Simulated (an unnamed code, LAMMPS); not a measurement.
# Liquid Cu37Al22Si42 (at. %) at 1600 K (79 atoms): cheaper and dearer calculations compared, part 2 of 3

One fixed geometry of liquid Cu37Al22Si42 (at. %) at 1600 K (79 atoms) is solved on a ladder of settings. A setting counts as converged where the r.m.s. difference of forces stays under 1 % of the r.m.s. force.

unnamed code; Kohn-Sham DFT, PBE, PAW (set soft_2), plane waves.

The cell: 29 Cu, 17 Al and 33 Si. The starting topology of bonds comes from the classical model. Only the Γ point is sampled in the main run, in a cell whose shortest periodic width is 11 Å.

So far. Step 4 (K-mesh 2×2×2): Forces differ from the reference by 154 meV/Å r.m.s., 20 % of their size, far over a tolerance of 1 %; the energy by -18 meV/atom and the pressure by -0.35 GPa. It took 50 s and 13 cycles; the reference's time can't be set against it, since the two runs asked for unlike analyses. This is the tighter run, so the reference isn't converged in this setting (nor is this run shown to be).

## 5. Cutoff 250 eV

A lower cutoff means fewer plane waves; the question is what that does to the forces. It goes from 420 to 250 eV.

The input, input.yaml:

```yaml
crystal:
  lattice:
    - [11.34996, 0.0, 0.0]
    - [0.0, 11.34996, 0.0]
    - [0.0, 0.0, 11.34996]
  atoms:
    [... the 79 atom lines of step 3 ...]
kpoints:
  mp_grid: { grid: [1, 1, 1] }
hamiltonian:
  xc: pbe
scf:
  occupations: { method: fermi_dirac, width: 0.05 }
output:
  forces: true
  stress: true
  populations: intrinsic
  dos:
    method: { smearing: { sigma: 0.15 } }
    de: 0.1
    projected: { site_lists: { Al: [Al], Cu: [Cu], Si: [Si] } }
  eigenvalues: true
basis:
  ecutwfc: "250 eV"
```

Command:

```sh
$ dft run input.yaml --threads 8 --pin off --max-ram 15872MiB --backend cpu --events-out ev --progress --plain --runs-dir out
```

Numbers of over 12 decimals in the logs are rounded to 6 here.

The log of the run:

```text
Warning: basis.ecutwfc = 250 eV is below the records' recommended 420 eV, and the density's cutoff is lower with it unless basis.ecutrho_ratio is high enough to keep the records' density cutoff: compare with a run at a higher cutoff
[...]
Crystal: 79 atoms, lattice volume = 1462.120 Å³
Basis set: ecut = 250 eV, 13205 PW (Γ), exchange–correlation on 120×120×120 points (8 copies of the dense FFT grid, shifted against one another)
Bands: 446, of which v1, the nominal top of the filled ones, is band 367 counted from 1 (366 counted from 0)
Symmetry: 1 space group operations
[...]
k-points: 1
[...]
SCF iter   1: F=—  HF=-222147.027804 eV  |F-HF|=—  |Δ(HF+E_count)|=         —  Δρ=2.46e-2  dr2=4.92e0  ethr=1.77e-3  ⟨swp⟩=6.0  Hψ=1756  notcnv=0  defer=3
[...]
SCF iter  15: F=-222139.761969 eV  HF=-222139.761969 eV  |F-HF|=2.01e-9  |Δ(HF+E_count)|=   3.46e-9  Δρ=4.96e-7  dr2=8.44e-9  ethr=1.36e-11  ⟨swp⟩=3.0  Hψ=1070  notcnv=0
SCF 1 converged in 15 iterations: F = -222139.761969 eV  dr2 = 8.44e-9
[...]
SCF converged after 15 iterations
Free energy (F): -222139.761969 eV
[...]
Internal energy: -222139.447830 eV  (E = F + TS)
E sigma→0 (E₀):  -222139.604900 eV
Entropy (-TS):   -0.314139 eV (-3.976 meV/atom)
Fermi energy:    8.032818 eV
[...]
--- Forces (eV/Å), atoms counted from 1 ---
  atom   1  Cu    -0.43878527     0.27486585     1.09341683
  atom   2  Cu     0.79542603     0.50620063    -0.22051707
  atom   3  Cu    -0.25828580    -0.21000969     0.05926099
  atom   4  Cu     0.24381608     0.14407684    -0.37091465
  atom   5  Cu     1.81225607     1.44593435     1.83256323
  atom   6  Cu    -0.05361011     0.41142449    -0.58847412
  atom   7  Cu    -0.13043489     0.08239230     0.07757611
  atom   8  Cu    -3.25237635    -1.81651752    -0.89506755
  atom   9  Cu    -0.48742865     0.44753496     0.20652406
  atom  10  Cu     0.03894745    -1.04098662    -0.05515036
  atom  11  Cu    -0.29724550     0.26680964     0.83519076
  atom  12  Cu    -0.82163857    -0.44916024     0.11620532
  atom  13  Cu     1.00087245    -0.02519841    -1.16447720
  atom  14  Cu    -0.01851220    -0.32870920    -0.14579590
[...]
atom  78  Si     1.11435398     0.00017840    -0.78613447
  atom  79  Si     0.44639142     0.10129961    -0.65750870
  max |Σ_I F_I| component: 1.13e-4 eV/Å
--- Stress (GPa, compression-positive) ---
       -4.867202       0.315978      -0.384184
        0.315978      -5.283722       0.023028
       -0.384184       0.023028      -2.619824
  P = ⅓ Tr σ = -4.2569 GPa (-42.569 kbar)
--- Band table (eV) ---
[...]
--- intrinsic populations: 79 sites ---
  site symbol       q [e]
     0     Cu     18.6222
     1     Cu     18.4696
     2     Cu     18.5581
[...]
78     Si      4.2328
  spilling = 0.000000 (of n_electrons = 734.000000)
```

Run time: 3.4 s. Hardware: 8 threads of AMD EPYC 9R45, shared host; peak memory 1.3 GiB; 24 s of CPU time.

The program notes that the cutoff lies under the one recommended for these potentials.

Forces differ from the reference by 60 meV/Å r.m.s., 7.8 % of their size, far over a tolerance of 1 %; the energy by +890 meV/atom and the pressure by +1.0 GPa. The setting is coarser than the default on purpose.

## 6. Own harder PAW set (900 eV)

Another set of potentials is tried, to see how much of the result hangs on them. The valence count goes from 734 to 870 electrons, so the frozen core changes too. Besides, the cutoff goes from 420 to 900 eV.

This step: Kohn-Sham DFT, PBE, PAW (dft set), plane waves (unnamed code).

input.yaml, the sections that differ from step 5:

```yaml
hamiltonian:
  xc: pbe
  pseudopotentials: { kind: paw, source: dft }
output:
  forces: true
  stress: true
  populations: true
  dos:
    method: { smearing: { sigma: 0.1 } }
    de: 0.1
    projected: { site_lists: { Al: [Al], Cu: [Cu], Si: [Si] } }
  eigenvalues: true
# crystal, kpoints, scf: as in step 5
# basis: removed
```

The log of the run:

```text
[...]
Crystal: 79 atoms, lattice volume = 1462.120 Å³
Basis set: ecut = 900 eV, 89583 PW (Γ), exchange–correlation on 240×240×240 points (8 copies of the dense FFT grid, shifted against one another)
Bands: 522, of which v1, the nominal top of the filled ones, is band 435 counted from 1 (434 counted from 0)
Symmetry: 1 space group operations
[...]
k-points: 1
[...]
SCF iter   1: F=—  HF=-254500.847236 eV  |F-HF|=—  |Δ(HF+E_count)|=         —  Δρ=3.01e-1  dr2=1.95e3  ethr=3.10e-3  ⟨swp⟩=8.0  Hψ=2437  notcnv=0
[...]
SCF iter  17: F=—  HF=-254396.893473 eV  |F-HF|=—  |Δ(HF+E_count)|=   4.21e-8  Δρ=2.93e-6  dr2=1.39e-7  ethr=1.15e-11  ⟨swp⟩=14.0  Hψ=2827  notcnv=0
SCF iter  18: F=-254396.893473 eV  HF=-254396.893473 eV  |F-HF|=2.31e-8  |Δ(HF+E_count)|=   1.77e-8  Δρ=1.32e-6  dr2=4.61e-8  ethr=1.15e-11  ⟨swp⟩=4.0  Hψ=1539  notcnv=0
SCF 1 converged in 18 iterations: F = -254396.893473 eV  dr2 = 4.61e-8
[...]
SCF converged after 18 iterations
Free energy (F): -254396.893473 eV
[...]
Internal energy: -254396.567606 eV  (E = F + TS)
E sigma→0 (E₀):  -254396.730540 eV
Entropy (-TS):   -0.325867 eV (-4.125 meV/atom)
Fermi energy:    8.576478 eV
[...]
Σ components = -254396.893473   (vs F -254396.893473, Δ=0.00e0)
--- Forces (eV/Å), atoms counted from 1 ---
  atom   1  Cu    -0.46699451     0.29642568     1.24033531
  atom   2  Cu     0.92787232     0.63156924    -0.17733745
  atom   3  Cu    -0.35305425    -0.19830340     0.06516152
  atom   4  Cu     0.26329775     0.19857240    -0.50251789
[...]
atom  79  Si     0.42133911     0.12637874    -0.65068913
  max |Σ_I F_I| component: 5.55e-5 eV/Å
--- Stress (GPa, compression-positive) ---
       -5.850260       0.293673      -0.301299
        0.293673      -6.291252       0.056781
       -0.301299       0.056781      -3.687550
  P = ⅓ Tr σ = -5.2764 GPa (-52.764 kbar)
--- Band table (eV) ---
[...]
--- Löwdin populations: 79 sites ---
  site symbol       q [e]
     0     Cu     18.5425
     1     Cu     18.3773
     2     Cu     18.4857
[...]
78     Si      4.1755
  spilling = 0.006036 (of n_electrons = 870.000000)
```

It took 21 s on 8 threads; peak memory 6.3 GiB; 2.6 min of CPU time.

Keys that differ from the reference: hamiltonian.pseudopotentials.kind = "paw" and hamiltonian.pseudopotentials.source = "dft".

Forces differ from the reference by 1.8 meV/Å r.m.s., 0.24 % of their size. It took 21 s and 18 cycles; the reference's time can't be set against it, since the two runs asked for unlike analyses.

## 7. Cutoff 350 eV

The basis is cut, and this run measures the price in accuracy. It goes from 420 to 350 eV.

This step: Kohn-Sham DFT, PBE, PAW (set soft_2), plane waves (unnamed code).

input.yaml, as its differences from that of step 6:

```diff
@@ -11,3 +11,2 @@
   xc: pbe
-  pseudopotentials: { kind: paw, source: dft }
 scf:
@@ -17,3 +16,3 @@
   stress: true
-  populations: true
+  populations: intrinsic
   dos:
@@ -23 +22,3 @@
   eigenvalues: true
+basis:
+  ecutwfc: "350 eV"
```

The log of the run:

```text
[...]
Crystal: 79 atoms, lattice volume = 1462.120 Å³
Basis set: ecut = 350 eV, 21823 PW (Γ), exchange–correlation on 144×144×144 points (8 copies of the dense FFT grid, shifted against one another)
Bands: 446, of which v1, the nominal top of the filled ones, is band 367 counted from 1 (366 counted from 0)
Symmetry: 1 space group operations
[...]
k-points: 1
[...]
SCF iter   1: F=—  HF=-222209.733531 eV  |F-HF|=—  |Δ(HF+E_count)|=         —  Δρ=5.33e-3  dr2=1.49e0  ethr=1.77e-3  ⟨swp⟩=6.0  Hψ=1778  notcnv=0  defer=6
[...]
SCF iter  13: F=—  HF=-222209.492999 eV  |F-HF|=—  |Δ(HF+E_count)|=   7.19e-9  Δρ=3.03e-6  dr2=1.36e-7  ethr=8.71e-11  ⟨swp⟩=2.0  Hψ=774  notcnv=0  defer=41
SCF iter  14: F=-222209.492999 eV  HF=-222209.492999 eV  |F-HF|=1.50e-8  |Δ(HF+E_count)|=   1.21e-8  Δρ=1.24e-6  dr2=3.23e-8  ethr=1.36e-11  ⟨swp⟩=10.0  Hψ=1696  notcnv=0
SCF 1 converged in 14 iterations: F = -222209.492999 eV  dr2 = 3.23e-8
[...]
SCF converged after 14 iterations
Free energy (F): -222209.492999 eV
[...]
Internal energy: -222209.167095 eV  (E = F + TS)
E sigma→0 (E₀):  -222209.330047 eV
Entropy (-TS):   -0.325904 eV (-4.125 meV/atom)
Fermi energy:    8.083578 eV
[...]
Σ components = -222209.492999   (vs F -222209.492999, Δ=0.00e0)
--- Forces (eV/Å), atoms counted from 1 ---
  atom   1  Cu    -0.47010586     0.29385862     1.23568530
  atom   2  Cu     0.93310507     0.63373624    -0.17797512
  atom   3  Cu    -0.34917462    -0.19957921     0.06296215
  atom   4  Cu     0.26313383     0.19672114    -0.50472618
[...]
atom  79  Si     0.42042411     0.12581974    -0.65280009
  max |Σ_I F_I| component: 3.72e-5 eV/Å
--- Stress (GPa, compression-positive) ---
       -5.827850       0.292900      -0.305464
        0.292900      -6.264202       0.052858
       -0.305464       0.052858      -3.659070
  P = ⅓ Tr σ = -5.2504 GPa (-52.504 kbar)
--- Band table (eV) ---
[...]
--- intrinsic populations: 79 sites ---
  site symbol       q [e]
     0     Cu     18.6140
     1     Cu     18.4449
     2     Cu     18.5421
[...]
78     Si      4.2434
  spilling = 0.000000 (of n_electrons = 734.000000)
```

Wall time 4.7 s (8 threads); peak memory 1.8 GiB.

Forces differ from the reference by 2.2 meV/Å r.m.s., 0.29 % of their size, well within a tolerance of 1 %; the energy by +7.1 meV/atom and the pressure by +0.032 GPa.

## 8. Other settings

Changed here: scf.mixing.algorithm = "broyden", scf.mixing.beta = 0.5 and scf.mixing.preconditioner = "none".

input.yaml, the sections that differ from step 7:

```yaml
scf:
  occupations: { method: fermi_dirac, width: 0.05 }
  mixing: { algorithm: broyden, beta: 0.5, preconditioner: none }
output:
  forces: true
  stress: true
  populations: true
  dos:
    method: { smearing: { sigma: 0.15 } }
    de: 0.1
    projected: { site_lists: { Al: [Al], Cu: [Cu], Si: [Si] } }
  eigenvalues: true
# crystal, kpoints, hamiltonian: as in step 7
# basis: removed
```

The log of the run:

```text
[...]
Crystal: 79 atoms, lattice volume = 1462.120 Å³
Basis set: ecut = 420 eV, 28425 PW (Γ), exchange–correlation on 160×160×160 points (8 copies of the dense FFT grid, shifted against one another)
Bands: 446, of which v1, the nominal top of the filled ones, is band 367 counted from 1 (366 counted from 0)
Symmetry: 1 space group operations
[...]
k-points: 1
[...]
SCF iter   1: F=—  HF=-222210.297276 eV  |F-HF|=—  |Δ(HF+E_count)|=         —  Δρ=5.31e-3  dr2=1.48e0  ethr=1.77e-3  ⟨swp⟩=5.0  Hψ=1683  notcnv=0  defer=36
SCF iter   2: F=—  HF=-222211.792303 eV  |F-HF|=—  |Δ(HF+E_count)|=    1.50e0  Δρ=1.59e-2  dr2=2.50e1  ethr=2.02e-4  ⟨swp⟩=3.0  Hψ=1024  notcnv=0  defer=46  κ⁻¹=1.0e0(r=1)
[...]
SCF iter  26: F=—  HF=-222210.055920 eV  |F-HF|=—  |Δ(HF+E_count)|=   7.97e-9  Δρ=2.13e-6  dr2=2.91e-7  ethr=5.68e-11  ⟨swp⟩=2.0  Hψ=450  notcnv=0  defer=41  κ⁻¹=4.8e-4(r=8)
SCF iter  27: F=-222210.055920 eV  HF=-222210.055920 eV  |F-HF|=8.84e-8  |Δ(HF+E_count)|=   8.88e-9  Δρ=1.74e-6  dr2=9.37e-8  ethr=1.36e-11  ⟨swp⟩=10.0  Hψ=1838  notcnv=0
SCF 1 converged in 27 iterations: F = -222210.055920 eV  dr2 = 9.37e-8
[...]
SCF converged after 27 iterations
Stability not checked: this state was not tested for a lower state beside it, because the mixer in use, unlike msr1, does not test its closes by its own steps (another_mixer; see scf.mixing.algorithm and scf.lower_state_search)
Free energy (F): -222210.055920 eV
[...]
Internal energy: -222209.729749 eV  (E = F + TS)
E sigma→0 (E₀):  -222209.892834 eV
Entropy (-TS):   -0.326172 eV (-4.129 meV/atom)
Fermi energy:    8.084550 eV
[...]
Σ components = -222210.055920   (vs F -222210.055920, Δ=0.00e0)
--- Forces (eV/Å), atoms counted from 1 ---
  atom   1  Cu    -0.46752157     0.29447985     1.23530531
  atom   2  Cu     0.92695036     0.63279951    -0.17622785
  atom   3  Cu    -0.35217486    -0.19666421     0.06435792
  atom   4  Cu     0.26178914     0.19879335    -0.50257229
[...]
atom  79  Si     0.42059736     0.12614467    -0.64893986
  max |Σ_I F_I| component: 2.90e-5 eV/Å
--- Stress (GPa, compression-positive) ---
       -5.856168       0.292902      -0.302456
        0.292902      -6.297935       0.055722
       -0.302456       0.055722      -3.691763
  P = ⅓ Tr σ = -5.2820 GPa (-52.820 kbar)
--- Band table (eV) ---
[...]
--- Löwdin populations: 79 sites ---
  site symbol       q [e]
     0     Cu     18.5535
     1     Cu     18.4050
     2     Cu     18.4984
[...]
78     Si      4.1725
  spilling = 0.007402 (of n_electrons = 734.000000)
```

Wall time 8.2 s (8 threads); peak memory 2.2 GiB; 59 s of CPU time.

Forces differ from the reference by 0.008 meV/Å r.m.s., 0.001 % of their size, well within a tolerance of 1 %.

## 9. Cost against change

Each row is set against the plane-wave reference (Kohn-Sham DFT, PBE, PAW (set soft_2), plane waves; r.m.s. force component 0.760 eV/Å). Energies are set beside the reference only for runs with its functional, potentials and electron count. The program adds a Pulay correction for the finite basis to its stress, so pressure follows the cutoff otherwise than in a code without one. Times are for 8 threads of AMD EPYC 9R45, shared host. The reference's time includes ELF and grids, which some other runs skip.

| run | Δ force, r.m.s. (meV/Å) | share of r.m.s. force (%) | Δ energy (meV/atom) | Δ pressure (GPa) | cycles | time | host memory (GiB) |
| --- | --- | --- | --- | --- | --- | --- | --- |
| reference | - | - | - | - | 14 | 6.3 s | 2.2 |
| k-mesh 2×2×2 | 154 | 20.2 | -17.7 | -0.347 | 13 | 50 s | 12 |
| cutoff 250 eV | 59.5 | 7.83 | 890 | 1.02 | 15 | 3.4 s | 1.3 |
| own harder PAW set (900 eV) | 1.84 | 0.242 | - | 0.0056 | 18 | 21 s | 6.3 |
| cutoff 350 eV | 2.23 | 0.293 | 7.13 | 0.0316 | 14 | 4.7 s | 1.8 |
| scf.mixing.algorithm = "broyden", scf.mixing.beta = 0.5 and scf.mixing.preconditioner = "none" | 0.008 | 0.001 | 0 | 0 | 27 | 8.2 s | 2.2 |

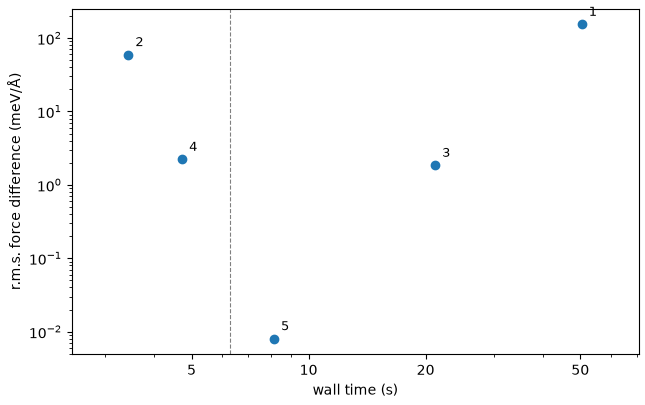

Force difference from the reference against wall time; the dashed line marks the reference's time. Points: 1 k-mesh 2×2×2; 2 cutoff 250 eV; 3 own harder PAW set (900 eV); 4 cutoff 350 eV; 5 scf.mixing.algorithm = "broyden", scf.mixing.beta = 0.5 and scf.mixing.preconditioner = "none".

## 10. The reference in detail

The comparisons rest on this run, so its electronic structure is set out here.

Length of the force by element:

| element | coordination | atoms | mean length of the force (eV/Å) | spread | least | most |
| --- | --- | --- | --- | --- | --- | --- |
| Al | all | 17 | 0.749 | 0.598 | 0.161 | 2.55 |
| Cu | all | 29 | 1.14 | 0.834 | 0.133 | 3.94 |
| Si | all | 33 | 1.17 | 0.735 | 0.297 | 3.06 |

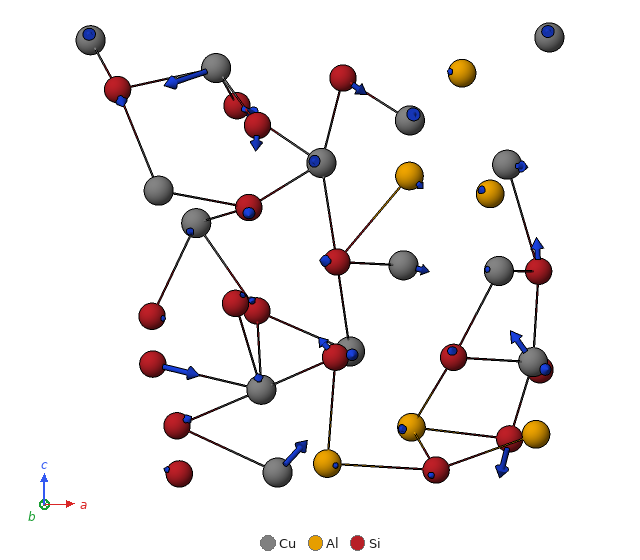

Forces as arrows; the longest in the cell is 3.94 eV/Å. Drawn is a slice 5 Å thick, seen along the normal of the ac plane. Bonds to atoms that aren't drawn are left out.

Löwdin charges by element (they lack the spilled electrons, 0.069 e an atom on average):

| element | coordination | atoms | mean charge (e) | spread | least | most |
| --- | --- | --- | --- | --- | --- | --- |
| Al | all | 17 | -0.146 | 0.125 | -0.384 | 0.0296 |
| Cu | all | 29 | 0.553 | 0.0686 | 0.406 | 0.723 |
| Si | all | 33 | -0.246 | 0.0895 | -0.476 | -0.0645 |

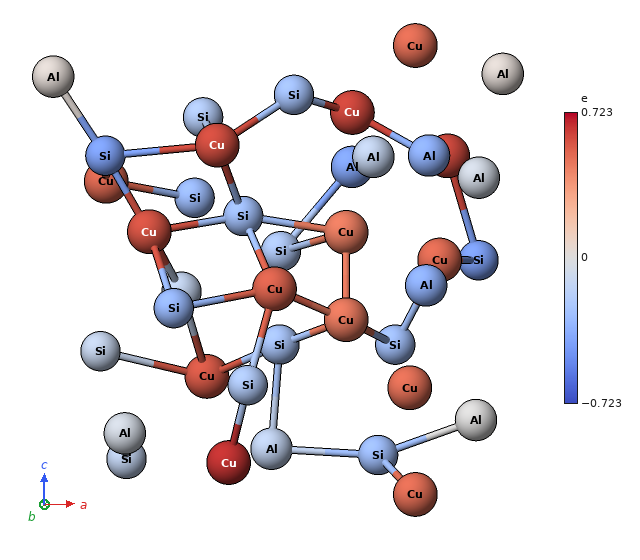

Atoms coloured by Löwdin charge. Drawn is a slice 5 Å thick, seen along the normal of the ac plane. Bonds to atoms that aren't drawn are left out.

States in the cell by windows of 1 eV, zero at the Fermi level; the larger projections on atomic orbitals stand beside the total:

| from (eV) | to (eV) | total | Cu d | Si p | Al p | Si s | Cu s | Al s |
| --- | --- | --- | --- | --- | --- | --- | --- | --- |
| -18 | -12 | 0.0 | 0.0 | 0.0 | 0.0 | 0.0 | 0.0 | 0.0 |
| -12 | -11 | 2.3 | 0.0 | 0.2 | 0.1 | 1.3 | 0.6 | 0.1 |
| -11 | -10 | 9.0 | 0.1 | 1.5 | 0.7 | 4.8 | 1.2 | 0.6 |
| -10 | -9 | 13.6 | 0.3 | 2.4 | 1.4 | 7.0 | 1.7 | 0.8 |
| -9 | -8 | 16.0 | 0.6 | 2.9 | 1.7 | 7.8 | 1.7 | 1.2 |
| -8 | -7 | 17.9 | 1.6 | 3.2 | 1.5 | 8.6 | 1.4 | 1.4 |
| -7 | -6 | 17.1 | 2.2 | 3.8 | 1.6 | 6.0 | 1.2 | 2.1 |
| -6 | -5 | 27.7 | 7.7 | 8.4 | 3.0 | 2.4 | 2.4 | 3.5 |
| -5 | -4 | 69.9 | 42.6 | 15.6 | 4.2 | 2.0 | 2.8 | 2.2 |
| -4 | -3 | 148.3 | 123.8 | 12.6 | 5.3 | 1.9 | 2.1 | 1.7 |
| -3 | -2 | 112.6 | 88.8 | 10.9 | 5.0 | 2.8 | 2.3 | 1.9 |
| -2 | -1 | 32.2 | 9.7 | 11.3 | 4.3 | 2.6 | 1.8 | 1.5 |
| -1 | 0 | 36.5 | 4.5 | 16.4 | 5.5 | 3.7 | 2.3 | 2.2 |
| 0 | 1 | 37.5 | 2.7 | 17.2 | 6.7 | 2.8 | 2.7 | 2.4 |
| 1 | 2 | 39.2 | 1.8 | 16.6 | 7.6 | 2.6 | 3.3 | 2.4 |
| 2 | 3 | 35.3 | 1.1 | 13.1 | 7.4 | 2.0 | 3.5 | 2.2 |

The curve was stored every 0.10 eV, coarse against its broadening of 0.08 eV, so these counts are rough.

The stored curve holds about 503 of the 734 electrons; the rest, give or take the few that broadening carries across the Fermi level, lie in deeper levels below its range.

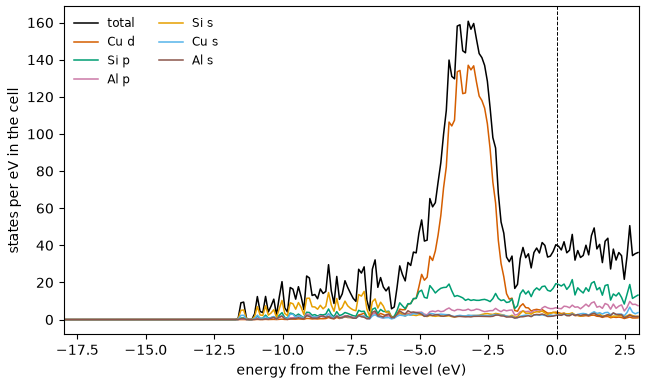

Total and projected density of states, with the broadening of the input.

The levels nearest the highest filled one (over half full), pooled over k-points and spins:

| level less the highest filled one (eV) | occupation |
| --- | --- |
| -0.282 | 2.00 |
| -0.218 | 1.98 |
| -0.176 | 1.96 |
| -0.0883 | 1.79 |
| -0.0723 | 1.72 |
| 0 | 1.18 |
| 0.0535 | 0.66 |
| 0.0736 | 0.496 |
| 0.144 | 0.149 |
| 0.208 | 0.044 |
| 0.247 | 0.02 |
| 0.312 | 0.006 |

[end of part 2 of 3]

[Logs are printed without paths, hosts, clocks, repeated set-up lines and the standing remarks that a program may print on its own settings, such as how far it seeks lower states.]

[Hosts, paths, dates, database ids (printed as entryN), source tags and the programs' standing remarks are cut or masked in the printed files.]
